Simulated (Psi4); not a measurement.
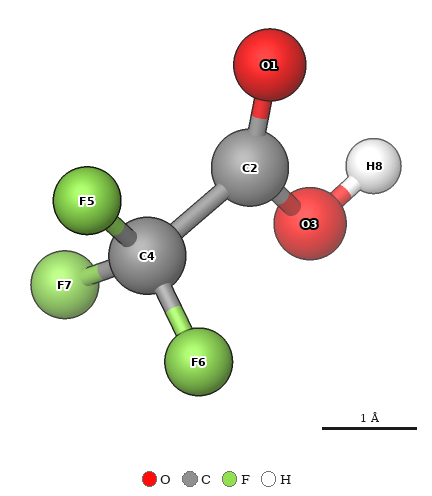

The starting structure (ball-and-stick view, seen at a tilt; atoms are numbered from 1 in the order of the input). Bond lengths as drawn: C–C 1.55 Å, C–F 1.32 to 1.33 Å, C–O 1.19 to 1.33 Å and H–O 0.97 Å.

Geometry relaxation of C$_{2}$HF$_{3}$O$_{2}$ (part 1 of 2)

C$_{2}$HF$_{3}$O$_{2}$, SMILES O=C(O)C(F)(F)F, computed with BP86/3-21G, RKS (Psi4 1.11).

The geometry comes from this level: PBE0-D4/def2-TZVP.

**Input (c2hf3o2_ase.py)**
```python
import numpy as np
from ase.calculators.psi4 import Psi4
from ase.io import read
from ase.optimize import BFGSLineSearch

atoms = read('c2hf3o2.xyz')
calc = Psi4(atoms=atoms, method='bp86', basis='3-21G', memory='1600MB', num_threads=1, charge=0, multiplicity=1, label='c2hf3o2')
atoms.calc = calc

opt = BFGSLineSearch(atoms)
done = opt.run(fmax=0.01, steps=40)
print('converged:', done)
for s, p in zip(atoms.symbols, atoms.positions):
    print(f'{s:2s} {p[0]:12.6f} {p[1]:12.6f} {p[2]:12.6f}')
```

**File c2hf3o2.xyz**
```
8
C2HF3O2
O      1.701390    -0.309410     0.229740
C      0.511460    -0.349980     0.214300
O     -0.253260    -1.304740     0.729890
C     -0.371350     0.741370    -0.431300
F      0.382180     1.695120    -0.946090
F     -1.180850     1.279960     0.479630
F     -1.119800     0.216820    -1.400730
H      0.330230    -1.969150     1.124540
```

Run on 1 thread of Intel Xeon (Granite Rapids), 12 GiB of memory available, shared host.

Run as:
```bash
python c2hf3o2_ase.py
```

**The program's output**
```
gradient() will perform analytic gradient computation.

   => Loading Basis Set <=

    Name: 3-21G
    Role: ORBITAL
    Keyword: BASIS

         ---------------------------------------------------------
                                   SCF
                              RKS Reference
                        1 Threads,   1525 MiB Core
         ---------------------------------------------------------

  ==> Geometry <==

    Molecular point group: c1
    Full point group: C1

    Geometry (in Angstrom), charge = 0, multiplicity = 1:

       Center              X                  Y                   Z               Mass
    ------------   -----------------  -----------------  -----------------  -----------------
         O            1.861801979178    -0.644708059253     0.424532937699    15.994914619570
         C            0.632814030057    -0.662762666652     0.395254834601    12.000000000000
         O           -0.178832252736    -1.646432626857     0.925585758123    15.994914619570
         C           -0.276269044069     0.406464220159    -0.238794924423    12.000000000000
         F            0.511283430339     1.398868465037    -0.774361956386    18.998403162730
         F           -1.119267978310     0.958115115180     0.706268060487    18.998403162730
         F           -1.056118452814    -0.141543943841    -1.238608030473    18.998403162730
         H            0.414558863149    -2.349251412873     1.342195102690     1.007825032230

  Running in c1 symmetry.

  Rotational constants: A =      0.12040  B =      0.08103  C =      0.06659 [cm^-1]
  Rotational constants: A =   3609.52880  B =   2429.17651  C =   1996.39338 [MHz]
  Nuclear repulsion =  329.055597586910096

  Charge       = 0
  Multiplicity = 1
  Electrons    = 56
  Nalpha       = 28
  Nbeta        = 28

  ==> Algorithm <==

  SCF Algorithm Type is DF.
  DIIS enabled.
  MOM disabled.
  Fractional occupation disabled.
  Guess Type is SAD.
  Energy threshold   = 1.00e-08
  Density threshold  = 1.00e-08
  Integral threshold = 1.00e-12

  ==> Primary Basis <==

  Basis Set: 3-21G
    Blend: 3-21G
    Number of shells: 37
    Number of basis functions: 65
    Number of Cartesian functions: 65
    Spherical Harmonics?: false
    Max angular momentum: 1

  ==> DFT Potential <==

   => LibXC <=

    Version 7.1.2

   => Composite Functional: BP86 <=

    BP86 GGA Exchange-Correlation Functional

    Deriv               =              1
    GGA                 =           TRUE
    Meta                =          FALSE

    Exchange Hybrid     =          FALSE
    MP2 Hybrid          =          FALSE

   => Exchange Functionals <=

    1.0000     XC_GGA_X_B88

   => Correlation Functionals <=

    1.0000     XC_GGA_C_P86

   => LibXC Density Thresholds  <==

    XC_GGA_C_P86:  1.00E-15
    XC_GGA_X_B88:  1.00E-15

   => Molecular Quadrature <=

    Radial Scheme          =       TREUTLER
    Pruning Scheme         =           NONE
    Nuclear Scheme         =       TREUTLER

    Blocking Scheme        =         OCTREE
    BS radius alpha        =              1
    Pruning alpha          =              1
    Radial Points          =             75
    Spherical Points       =            302
    Total Points           =         169601
    Total Blocks           =           1318
    Max Points             =            256
    Max Functions          =             61
    Weights Tolerance      =       1.00E-15

   => Loading Basis Set <=

    Name: (3-21G AUX)
    Role: JKFIT
    Keyword: DF_BASIS_SCF

  ==> Integral Setup <==

  DFHelper Memory: AOs need 0.024 GiB; user supplied 0.901 GiB.
  SCF_SUBTYPE=INCORE selected. In-core MEM_DF algorithm will be used.
  Using in-core AOs.

  ==> MemDFJK: Density-Fitted J/K Matrices <==

    J tasked:                   Yes
    K tasked:                    No
    wK tasked:                   No
    Memory [MiB]:               922
    Algorithm:                 Core
    Schwarz Cutoff:           1E-12
    Mask sparsity (%):       7.4320
    Fitting Condition:        1E-10

   => Auxiliary Basis Set <=

  Basis Set: (3-21G AUX)
    Blend: DEF2-UNIVERSAL-JKFIT
    Number of shells: 181
    Number of basis functions: 663
    Number of Cartesian functions: 663
    Spherical Harmonics?: false
    Max angular momentum: 4

  Cached 100.0% of DFT collocation blocks in 0.217 [GiB].

  Minimum eigenvalue in the overlap matrix is 1.2732923009E-02.
  Reciprocal condition number of the overlap matrix is 3.6549347113E-03.
    Using symmetric orthogonalization.

  ==> Pre-Iterations <==

  SCF Guess: Superposition of Atomic Densities via on-the-fly atomic UHF (no occupation information).

   -------------------------
    Irrep   Nso     Nmo
   -------------------------
     A         65      65
   -------------------------
    Total      65      65
   -------------------------

  ==> Iterations <==

                           Total Energy        Delta E     RMS |[F,P]|

   @DF-RKS iter SAD:  -523.45249021338020   -5.23452e+02   0.00000e+00
   @DF-RKS iter   1:  -523.74774323823783   -2.95253e-01   1.06935e-02 ADIIS/DIIS
   @DF-RKS iter   2:  -523.03521630696832    7.12527e-01   2.30648e-02 ADIIS/DIIS
   @DF-RKS iter   3:  -523.82839956517125   -7.93183e-01   6.95918e-03 ADIIS/DIIS
   @DF-RKS iter   4:  -523.89548394086410   -6.70844e-02   2.99342e-03 ADIIS/DIIS
   @DF-RKS iter   5:  -523.91009082417838   -1.46069e-02   4.49774e-04 ADIIS/DIIS
   @DF-RKS iter   6:  -523.91047352185149   -3.82698e-04   1.30826e-04 ADIIS/DIIS
   @DF-RKS iter   7:  -523.91050680974263   -3.32879e-05   2.72337e-05 DIIS
   @DF-RKS iter   8:  -523.91050797373669   -1.16399e-06   1.03758e-05 DIIS
   @DF-RKS iter   9:  -523.91050813971640   -1.65980e-07   3.62829e-06 DIIS
   @DF-RKS iter  10:  -523.91050816424774   -2.45313e-08   2.21803e-07 DIIS
   @DF-RKS iter  11:  -523.91050816433096   -8.32188e-11   1.10780e-07 DIIS
   @DF-RKS iter  12:  -523.91050816434938   -1.84173e-11   2.56701e-08 DIIS
   @DF-RKS iter  13:  -523.91050816434984   -4.54747e-13   1.72789e-09 DIIS
  Energy and wave function converged.

  ==> Post-Iterations <==

   Electrons on quadrature grid:
      Ntotal   =   56.0000067055 ; deviation = 6.706e-06

    Orbital Energies [Eh]
    ---------------------

    Doubly Occupied:

       1A    -24.205654     2A    -24.202920     3A    -24.202143
       4A    -18.767515     5A    -18.720554     6A    -10.108531
       7A    -10.018849     8A     -1.199720     9A     -1.119221
      10A     -1.115544    11A     -1.047475    12A     -0.973155
      13A     -0.697035    14A     -0.584384    15A     -0.532101
      16A     -0.517563    17A     -0.503888    18A     -0.433176
      19A     -0.418730    20A     -0.387393    21A     -0.377540
      22A     -0.377431    23A     -0.353481    24A     -0.347286
      25A     -0.336593    26A     -0.332891    27A     -0.295888
      28A     -0.256335

    Virtual:

      29A     -0.080923    30A      0.023372    31A      0.086653
      32A      0.103380    33A      0.129859    34A      0.138723
      35A      0.232158    36A      0.350200    37A      0.599311
      38A      0.624369    39A      0.644437    40A      0.716795
      41A      0.727360    42A      0.753149    43A      0.876525
      44A      1.043222    45A      1.304336    46A      1.378275
      47A      1.462084    48A      1.469617    49A      1.509647
      50A      1.613844    51A      1.710867    52A      1.711732
      53A      1.752791    54A      1.828566    55A      1.864116
      56A      1.869374    57A      1.913874    58A      1.961251
      59A      1.976997    60A      2.097339    61A      2.935328
      62A      3.109522    63A      3.379031    64A      3.523131
      65A      4.046666

    Final Occupation by Irrep:
              A
    DOCC [    28 ]
    NA   [    28 ]
    NB   [    28 ]

  @DF-RKS Final Energy:  -523.91050816434984

   => Energetics <=

    Nuclear Repulsion Energy =            329.0555975869100962
    One-Electron Energy =               -1378.4841408439926909
    Two-Electron Energy =                 585.0268613948236407
    DFT Exchange-Correlation Energy =     -59.5088263020909736
    Empirical Dispersion Energy =           0.0000000000000000
    VV10 Nonlocal Energy =                  0.0000000000000000
    Total Energy =                       -523.9105081643498352

Computation Completed

Properties will be evaluated at   0.000000,   0.000000,   0.000000 [a0]

Properties computed using the SCF density matrix

 Multipole Moments:

 ------------------------------------------------------------------------------------
     Multipole            Electronic (a.u.)      Nuclear  (a.u.)        Total (a.u.)
 ------------------------------------------------------------------------------------

 L = 1.  Multiply by 2.5417464519 to convert [e a0] to [Debye]
 Dipole X            :         -1.9802752            1.9665616           -0.0137136
 Dipole Y            :          3.5441100           -4.3033048           -0.7591948
 Dipole Z            :         -2.0684259            2.4974371            0.4290112
 Magnitude           :                                                    0.8721327

 ------------------------------------------------------------------------------------

	total time  =          3 seconds =       0.05 minutes

         ------------------------------------------------------------
                                   SCF GRAD
         ------------------------------------------------------------

  ==> Geometry <==

    Molecular point group: c1
    Full point group: C1

    Geometry (in Angstrom), charge = 0, multiplicity = 1:

       Center              X                  Y                   Z               Mass
    ------------   -----------------  -----------------  -----------------  -----------------
         O            1.861801979178    -0.644708059253     0.424532937699    15.994914619570
         C            0.632814030057    -0.662762666652     0.395254834601    12.000000000000
         O           -0.178832252736    -1.646432626857     0.925585758123    15.994914619570
         C           -0.276269044069     0.406464220159    -0.238794924423    12.000000000000
         F            0.511283430339     1.398868465037    -0.774361956386    18.998403162730
         F           -1.119267978310     0.958115115180     0.706268060487    18.998403162730
         F           -1.056118452814    -0.141543943841    -1.238608030473    18.998403162730
         H            0.414558863149    -2.349251412873     1.342195102690     1.007825032230

  Nuclear repulsion =  329.055597586910096

  ==> Basis Set <==

  Basis Set: 3-21G
    Blend: 3-21G
    Number of shells: 37
    Number of basis functions: 65
    Number of Cartesian functions: 65
    Spherical Harmonics?: false
    Max angular momentum: 1

  ==> DFJKGrad: Density-Fitted SCF Gradients <==

    Gradient:                    1
    J tasked:                  Yes
    K tasked:                   No
    wK tasked:                  No
    Integrals threads:           1
    Memory [MiB]:             1144
    Schwarz Cutoff:          1E-12
    Fitting Condition:       1E-10

   => Auxiliary Basis Set <=

  Basis Set: (3-21G AUX)
    Blend: DEF2-UNIVERSAL-JKFIT
    Number of shells: 181
    Number of basis functions: 663
    Number of Cartesian functions: 663
    Spherical Harmonics?: false
    Max angular momentum: 4

  ==> DFT Potential <==

   => LibXC <=

    Version 7.1.2

   => Composite Functional: BP86 <=

    BP86 GGA Exchange-Correlation Functional

    Deriv               =              1
    GGA                 =           TRUE
    Meta                =          FALSE

    Exchange Hybrid     =          FALSE
    MP2 Hybrid          =          FALSE

   => Exchange Functionals <=

    1.0000     XC_GGA_X_B88

   => Correlation Functionals <=

    1.0000     XC_GGA_C_P86

   => LibXC Density Thresholds  <==

    XC_GGA_C_P86:  1.00E-15
    XC_GGA_X_B88:  1.00E-15

   => Molecular Quadrature <=

    Radial Scheme          =       TREUTLER
    Pruning Scheme         =           NONE
    Nuclear Scheme         =       TREUTLER

    Blocking Scheme        =         OCTREE
    BS radius alpha        =              1
    Pruning alpha          =              1
    Radial Points          =             75
    Spherical Points       =            302
    Total Points           =         169601
    Total Blocks           =           1318
    Max Points             =            256
    Max Functions          =             61
    Weights Tolerance      =       1.00E-15

  -Total Gradient:
     Atom            X                  Y                   Z
    ------   -----------------  -----------------  -----------------
       1        0.000023797478     0.000103400247    -0.000056934127
       2       -0.000054984365     0.000077315607    -0.000048287866
       3       -0.000001491140    -0.000001340135     0.000001436795
       4        0.000072309017    -0.000095694799     0.000051826169
       5        0.000079022857     0.000003885622    -0.000000458881
       6       -0.000060367517     0.000003966658    -0.000027780942
       7       -0.000055922288     0.000027860336     0.000013101957
       8        0.000016928515    -0.000019690400     0.000012091812

	total time  =          0 seconds =       0.00 minutes
```

**Standard output**
```
Step[ FC]     Time          Energy          fmax
BFGSLineSearch:    0[  0] 06:56:28   -14255.960905       3.8286
BFGSLineSearch:    1[  2] 06:56:39   -14256.242323       2.7147
BFGSLineSearch:    2[  4] 06:56:49   -14256.308483       1.0935
BFGSLineSearch:    3[  6] 06:56:59   -14256.324452       0.2907
BFGSLineSearch:    4[  8] 06:57:09   -14256.327886       0.1569
BFGSLineSearch:    5[ 10] 06:57:19   -14256.329435       0.1649
BFGSLineSearch:    6[ 12] 06:57:29   -14256.330481       0.0933
BFGSLineSearch:    7[ 14] 06:57:40   -14256.330689       0.0312
BFGSLineSearch:    8[ 16] 06:57:50   -14256.330812       0.0542
BFGSLineSearch:    9[ 18] 06:58:00   -14256.330993       0.0205
BFGSLineSearch:   10[ 19] 06:58:05   -14256.331046       0.0124
BFGSLineSearch:   11[ 20] 06:58:10   -14256.331080       0.0067
converged: True
O      1.762959    -0.310104     0.232076
C      0.533971    -0.328159     0.202797
O     -0.277675    -1.311829     0.733128
C     -0.375112     0.741068    -0.431252
F      0.412440     1.733472    -0.966819
F     -1.218111     1.292719     0.513811
F     -1.154961     0.193060    -1.431065
H      0.315716    -2.014648     1.149738
```

**Trajectory as extended XYZ (Å, eV, eV/Å), 21 frames, from step=0 to step=20**
```
8
Properties=species:S:1:pos:R:3:forces:R:3 step=0 energy=-14255.96102
O     1.7014   -0.3094    0.2297    3.8268   0.0158   0.1136
C     0.5115   -0.3500    0.2143   -2.0540   1.6912  -1.0205
O    -0.2533   -1.3047    0.7299   -2.2567  -0.3012   0.0972
C    -0.3714    0.7414   -0.4313    0.7912  -1.6795   0.9752
F     0.3822    1.6951   -0.9461    1.8210   1.8717  -0.9990
F    -1.1808    1.2800    0.4796   -1.5912   0.9495   1.8106
F    -1.1198    0.2168   -1.4007   -1.4744  -1.1048  -1.8234
H     0.3302   -1.9691    1.1245    0.9405  -1.4485   0.8496
8
Properties=species:S:1:pos:R:3:forces:R:3 step=1 energy=-14252.94598
O     1.9071   -0.3208    0.2428   -8.1685   0.3052  -0.4352
C     0.4100   -0.2739    0.1681   11.8607  -8.6429   5.2700
O    -0.3653   -1.3327    0.7421    3.0769  -0.5525   0.4119
C    -0.3242    0.6414   -0.3732   -6.7445  10.4054  -6.1026
F     0.4831    1.7806   -0.9912   -1.7481  -2.9080   1.5872
F    -1.2581    1.3173    0.5813    1.8508  -1.5233  -1.7137
F    -1.1910    0.1469   -1.4889    1.7220   0.7329   2.2771
H     0.3852   -2.0571    1.1760   -1.8585   2.1794  -1.2930
```

Timing: the Psi4 run behind this (8 atoms in its input) took 1.8 min (wall time) on one thread of Intel Xeon 6975P-C (Granite Rapids). The machine was shared, so the time is rough.
